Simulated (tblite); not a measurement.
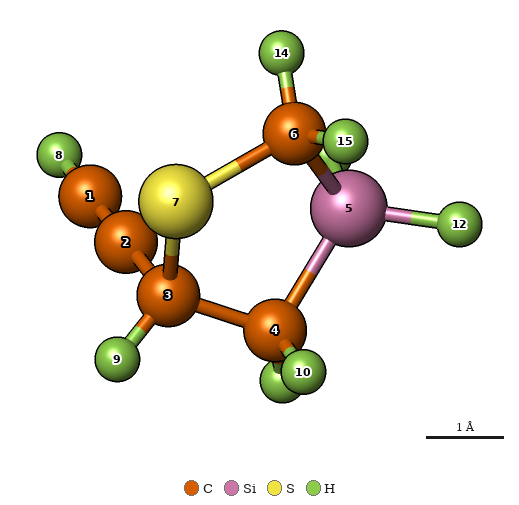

Fig. 1: The starting structure (ball-and-stick view, seen at a tilt; atoms are numbered from 1 in the order of the input).

# Geometry relaxation of C$_{5}$H$_{8}$SSi

System: C$_{5}$H$_{8}$SSi.
Method: GFN2-xTB geometry optimisation, gas phase (tblite 0.8.0).

## The input
```
{"job": {"kind": "relax", "xc": "GFN2-xTB", "basis": "xTB"}, "charge": 0, "multiplicity": 1}
C      2.604600    -0.071400     0.906500
C      1.776800    -0.086800     0.003700
C      0.798500    -0.101400    -1.056700
C     -0.287000    -1.083700    -0.792100
Si    -1.160000    -0.377200     0.694300
C     -1.255100     1.436800     0.228800
S      0.005600     1.557700    -1.065300
H      3.313100    -0.034100     1.697700
H      1.281000    -0.263900    -2.048000
H     -0.999100    -1.067500    -1.641000
H      0.081800    -2.123500    -0.634300
H     -2.509900    -0.935100     0.860400
H     -0.386600    -0.554300     1.929900
H     -1.030800     2.072800     1.097900
H     -2.237500     1.639700    -0.203700
```

The first line tells a small driver script what to run in tblite; the rest is the geometry in Å.

Hardware: 1 CPU thread, shared host.

Launched with:
```bash
OMP_NUM_THREADS=1 python <driver script> task.json out
```

## Output
```
step      E/eV     max force
  0    -535.04576    2.878
  1    -535.01735    7.193
  2    -535.21917    0.845
  3    -535.25054    0.432
  4    -535.29366    0.373
  5    -535.30642    0.315
  6    -535.31568    0.200
  7    -535.31901    0.158
  8    -535.32244    0.154
  9    -535.32569    0.196
 10    -535.32814    0.183
 11    -535.32941    0.107
 12    -535.33040    0.098
 13    -535.33153    0.112
 14    -535.33267    0.105
 15    -535.33361    0.090
 16    -535.33437    0.064
 17    -535.33518    0.099
 18    -535.33621    0.106
 19    -535.33733    0.099
 20    -535.33834    0.089
 21    -535.33922    0.078
 22    -535.34021    0.099
 23    -535.34149    0.105
 24    -535.34305    0.120
 25    -535.34481    0.127
 26    -535.34680    0.132
 27    -535.34915    0.166
 28    -535.35170    0.156
 29    -535.35379    0.106
 30    -535.35494    0.066
 31    -535.35554    0.061
 32    -535.35608    0.066
 33    -535.35678    0.080
 34    -535.35759    0.086
 35    -535.35832    0.070
 36    -535.35888    0.069
 37    -535.35938    0.077
 38    -535.35997    0.073
 39    -535.36065    0.057
 40    -535.36136    0.062
 41    -535.36200    0.060
 42    -535.36264    0.067
 43    -535.36343    0.081
 44    -535.36442    0.106
 45    -535.36558    0.152
 46    -535.36674    0.114
 47    -535.36798    0.075
 48    -535.36856    0.054
 49    -535.36927    0.073
 50    -535.36992    0.070
 51    -535.37065    0.067
 52    -535.37137    0.068
 53    -535.37208    0.062
 54    -535.37281    0.081
 55    -535.37361    0.083
 56    -535.37434    0.116
 57    -535.37500    0.069
 58    -535.37560    0.056
 59    -535.37615    0.054
 60    -535.37648    0.045
 61    -535.37708    0.059
 62    -535.37741    0.056
 63    -535.37760    0.032
 64    -535.37771    0.021
 65    -535.37783    0.039
 66    -535.37801    0.052
 67    -535.37823    0.050
 68    -535.37841    0.032
 69    -535.37853    0.030
 70    -535.37865    0.030
 71    -535.37883    0.052
 72    -535.37908    0.061
 73    -535.37936    0.051
 74    -535.37955    0.030
 75    -535.37967    0.035
 76    -535.37979    0.039
 77    -535.37995    0.046
 78    -535.38014    0.034
 79    -535.38031    0.035
 80    -535.38044    0.028
 81    -535.38052    0.022
 82    -535.38057    0.025
 83    -535.38064    0.031
 84    -535.38073    0.037
 85    -535.38083    0.031
 86    -535.38091    0.023
 87    -535.38097    0.020
 88    -535.38102    0.017
 89    -535.38108    0.020
 90    -535.38114    0.018
 91    -535.38117    0.016
 92    -535.38119    0.014
 93    -535.38121    0.010
 94    -535.38122    0.011
 95    -535.38123    0.008
```

## Trajectory as extended XYZ (Å, eV, eV/Å), 7 of the 96 frames kept, from step=0 to step=95
```
15
Properties=species:S:1:pos:R:3:forces:R:3 step=0 energy=-535.04576
C     2.6046   -0.0714    0.9065   -1.5770   0.0260  -1.6940
C     1.7768   -0.0868    0.0037    2.1650  -0.1610   1.8890
C     0.7985   -0.1014   -1.0567    0.8250   0.1170  -0.2180
C    -0.2870   -1.0837   -0.7921   -0.6820  -1.3040  -0.3510
Si   -1.1600   -0.3772    0.6943   -0.8560  -0.8130   1.4790
C    -1.2551    1.4368    0.2288    0.0120  -0.2840   0.2830
S     0.0056    1.5577   -1.0653    0.1540   1.1570  -0.7080
H     3.3131   -0.0341    1.6977   -0.3670  -0.0170  -0.4020
H     1.2810   -0.2639   -2.0480   -0.1800   0.3710   0.5070
H    -0.9991   -1.0675   -1.6410    0.4130  -0.2800   0.2220
H     0.0818   -2.1235   -0.6343   -0.1560   0.7120  -0.3070
H    -2.5099   -0.9351    0.8604    0.0700   0.0150  -0.0520
H    -0.3866   -0.5543    1.9299   -0.0140   0.0060  -0.0830
H    -1.0308    2.0728    1.0979   -0.1090   0.0540  -0.6440
H    -2.2375    1.6397   -0.2037    0.3030   0.4000   0.0810
15
Properties=species:S:1:pos:R:3:forces:R:3 step=16 energy=-535.33437
C     2.5949   -0.0582    0.8918   -0.0090  -0.0010  -0.0290
C     1.8019   -0.0914   -0.0059    0.0140   0.0510  -0.0030
C     0.7930   -0.0679   -1.0374    0.0340  -0.0540  -0.0030
C    -0.3028   -1.0950   -0.7699   -0.0090   0.0350   0.0190
Si   -1.2275   -0.4371    0.7554   -0.0170   0.0130   0.0420
C    -1.2263    1.3965    0.2157   -0.0330  -0.0100   0.0300
S     0.0154    1.6120   -1.1038    0.0080  -0.0410  -0.0040
H     3.3096   -0.0462    1.6605   -0.0100  -0.0060  -0.0280
H     1.2557   -0.1943   -2.0194    0.0350  -0.0060  -0.0270
H    -0.9756   -1.1281   -1.6281    0.0240  -0.0370  -0.0430
H     0.1348   -2.0853   -0.6504    0.0080   0.0210   0.0210
H    -2.5788   -0.9747    0.8931   -0.0220   0.0200  -0.0490
H    -0.4372   -0.6103    1.9728   -0.0100  -0.0060   0.0280
H    -0.9830    2.0879    1.0188    0.0140  -0.0040   0.0230
H    -2.1783    1.7001   -0.2151   -0.0270   0.0270   0.0230
15
Properties=species:S:1:pos:R:3:forces:R:3 step=32 energy=-535.35608
C     2.6377   -0.0311    0.8260   -0.0160   0.0130   0.0000
C     1.8184   -0.0194   -0.0481   -0.0160  -0.0130   0.0210
C     0.7788   -0.0503   -1.0478    0.0260   0.0440   0.0140
C    -0.2578   -1.1225   -0.7176    0.0290   0.0280  -0.0340
Si   -1.3067   -0.4414    0.7193   -0.0050   0.0070  -0.0010
C    -1.2066    1.4118    0.2622   -0.0080  -0.0170   0.0130
S    -0.0784    1.5873   -1.1609    0.0120  -0.0160   0.0300
H     3.3730   -0.0455    1.5752   -0.0140   0.0410  -0.0380
H     1.2211   -0.1812   -2.0405    0.0110  -0.0380   0.0230
H    -0.8691   -1.2971   -1.6030   -0.0620  -0.0210  -0.0040
H     0.2521   -2.0555   -0.4801   -0.0100  -0.0140  -0.0010
H    -2.6911   -0.9106    0.6743    0.0060  -0.0170  -0.0200
H    -0.6696   -0.6885    2.0124    0.0030   0.0070   0.0050
H    -0.8389    2.0447    1.0679    0.0310  -0.0350   0.0050
H    -2.1674    1.8071   -0.0613    0.0150   0.0310  -0.0130
15
Properties=species:S:1:pos:R:3:forces:R:3 step=48 energy=-535.36856
C     2.6548    0.0710    0.7889    0.0190   0.0090   0.0260
C     1.8030    0.0040   -0.0496    0.0000   0.0020  -0.0470
C     0.7624   -0.0733   -1.0434   -0.0220   0.0150  -0.0120
C    -0.2611   -1.1520   -0.6999   -0.0140  -0.0500  -0.0050
Si   -1.3833   -0.4581    0.6736   -0.0060   0.0290   0.0340
C    -1.1501    1.4055    0.3127    0.0200   0.0090  -0.0360
S    -0.1133    1.5483   -1.1829   -0.0030   0.0090   0.0300
H     3.4183    0.1186    1.5060   -0.0060   0.0210   0.0240
H     1.2065   -0.2254   -2.0318    0.0300  -0.0030   0.0050
H    -0.8415   -1.3843   -1.5937   -0.0370   0.0230  -0.0060
H     0.2560   -2.0657   -0.4087    0.0300  -0.0140   0.0070
H    -2.7603   -0.9141    0.4872   -0.0120   0.0530   0.0010
H    -0.8696   -0.7387    2.0151    0.0030  -0.0340  -0.0070
H    -0.6552    1.9373    1.1254    0.0190  -0.0320  -0.0340
H    -2.0708    1.9348    0.0793   -0.0220  -0.0380   0.0190
15
Properties=species:S:1:pos:R:3:forces:R:3 step=63 energy=-535.37760
C     2.6455    0.1785    0.7703   -0.0300   0.0020  -0.0100
C     1.7936    0.0296   -0.0587    0.0010  -0.0040   0.0130
C     0.7509   -0.1009   -1.0467   -0.0010  -0.0030  -0.0070
C    -0.2656   -1.1852   -0.6883    0.0020  -0.0070  -0.0010
Si   -1.4227   -0.4748    0.6524    0.0110  -0.0010  -0.0080
C    -1.0809    1.3803    0.3517   -0.0010   0.0130  -0.0090
S    -0.1475    1.5038   -1.2083    0.0090   0.0140   0.0150
H     3.4077    0.2955    1.4820   -0.0250  -0.0040  -0.0020
H     1.2029   -0.2704   -2.0287   -0.0010   0.0040  -0.0110
H    -0.8413   -1.4291   -1.5832    0.0190  -0.0090   0.0060
H     0.2609   -2.0895   -0.3829   -0.0110   0.0010   0.0100
H    -2.8208   -0.7945    0.3623    0.0060  -0.0100   0.0050
H    -1.0172   -0.8500    2.0068    0.0080  -0.0020  -0.0050
H    -0.4896    1.8413    1.1416    0.0160   0.0020  -0.0150
H    -1.9801    1.9734    0.2078   -0.0030   0.0060   0.0180
15
Properties=species:S:1:pos:R:3:forces:R:3 step=79 energy=-535.38031
C     2.5921    0.2059    0.7831    0.0040   0.0080   0.0120
C     1.7741    0.0369   -0.0750   -0.0130  -0.0020  -0.0090
C     0.7408   -0.1067   -1.0698   -0.0050  -0.0020  -0.0020
C    -0.2665   -1.1946   -0.6961   -0.0030  -0.0050  -0.0010
Si   -1.4164   -0.4735    0.6450   -0.0190  -0.0200  -0.0210
C    -1.0444    1.3786    0.3622   -0.0130  -0.0120  -0.0030
S    -0.1602    1.4978   -1.2250    0.0020  -0.0100  -0.0120
H     3.3308    0.3414    1.5151    0.0050  -0.0090   0.0070
H     1.1914   -0.2769   -2.0518    0.0050  -0.0010  -0.0010
H    -0.8380   -1.4651   -1.5854    0.0030   0.0090   0.0020
H     0.2671   -2.0872   -0.3690    0.0050  -0.0010  -0.0110
H    -2.8201   -0.7768    0.3605    0.0220   0.0090  -0.0030
H    -1.0101   -0.8771    1.9895    0.0090   0.0080   0.0300
H    -0.4124    1.8104    1.1366    0.0070   0.0130  -0.0040
H    -1.9326    1.9951    0.2582   -0.0080   0.0140   0.0180
15
Properties=species:S:1:pos:R:3:forces:R:3 step=95 energy=-535.38123
C     2.5641    0.2001    0.8037    0.0030  -0.0010   0.0020
C     1.7628    0.0375   -0.0714   -0.0030  -0.0020  -0.0010
C     0.7404   -0.1062   -1.0775   -0.0020   0.0020   0.0000
C    -0.2683   -1.1939   -0.7084   -0.0020   0.0010   0.0010
Si   -1.3940   -0.4759    0.6547    0.0010   0.0020   0.0020
C    -1.0421    1.3783    0.3537   -0.0060  -0.0020   0.0030
S    -0.1673    1.4934   -1.2393    0.0020  -0.0010  -0.0080
H     3.2921    0.3257    1.5482    0.0020   0.0010   0.0020
H     1.1997   -0.2761   -2.0557    0.0000  -0.0010   0.0020
H    -0.8541   -1.4435   -1.5944    0.0010   0.0010   0.0000
H     0.2630   -2.0959   -0.4045    0.0000   0.0010   0.0010
H    -2.7993   -0.7899    0.3974    0.0000  -0.0010   0.0000
H    -0.9578   -0.8558    1.9983    0.0020  -0.0040  -0.0030
H    -0.4072    1.8231    1.1186    0.0010   0.0000   0.0000
H    -1.9365    1.9872    0.2547    0.0000   0.0030   0.0000
```

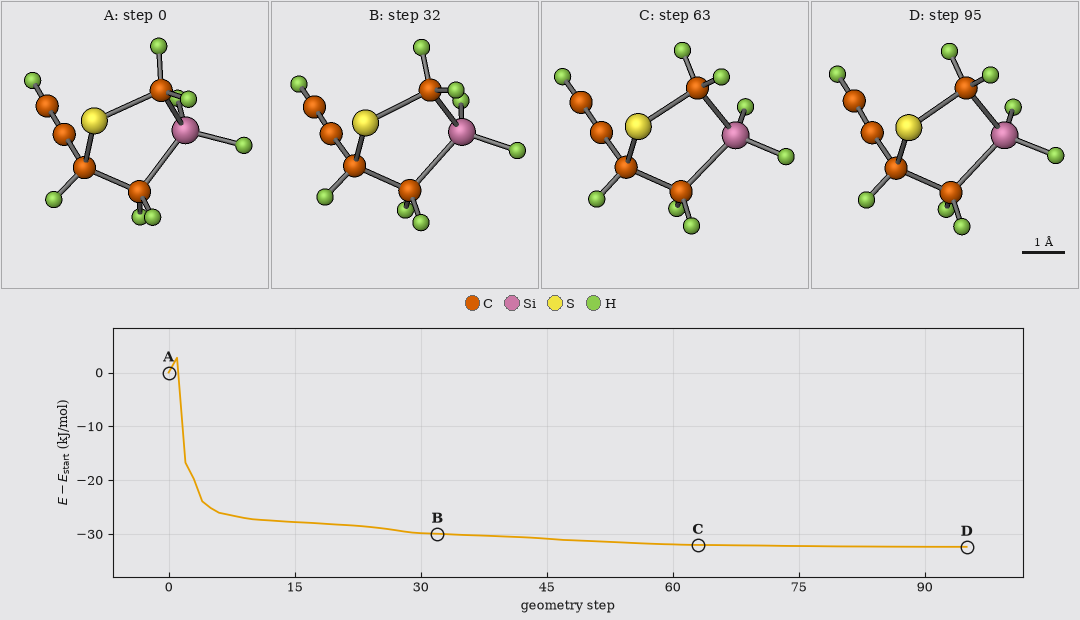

Fig. 2: Frames of the relaxation (ball-and-stick view, seen at a tilt) above the curves, on which the letters mark them (steps are counted from 0).

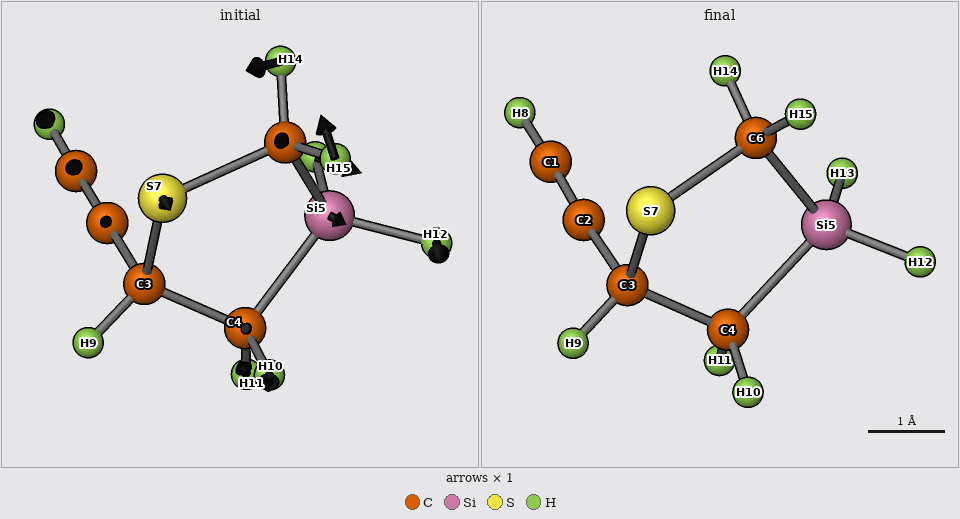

Fig. 3: Before (left) and after (right) the relaxation, at one scale (ball-and-stick view, seen at a tilt). The black arrows give the displacements, at true length. The energy falls by 32.4 kJ/mol in 95 geometry steps. Largest force component: 2.2 eV/Å at the start, 0.008 eV/Å at the end. The atom that moves furthest after the best rigid fit is H14 (0.67 Å). Largest moves by element: H 0.67 Å, C 0.29 Å, Si 0.26 Å, S 0.24 Å. Distances before and after: C4–Si5 1.863 → 1.908 Å, C3–C4 1.488 → 1.529 Å, Si5–C6 1.875 → 1.911 Å, C1–C2 1.225 → 1.198 Å. Among the angles that change: C3–S7–C6 103.7° → 96.0°, Si5–C6–H15 108.9° → 114.0°, Si5–C6–S7 101.9° → 106.7°. (Atoms are counted from 1 in the order of the input.)

## Key numbers

| quantity | value |
| --- | --- |
| outcome | converged |
| total energy | −535.3812 eV |
| wall time | 0.71 s |
| peak memory | 0.18 GiB |

Hardware: one thread of Intel Xeon Platinum 8488C. The machine was shared with other jobs.
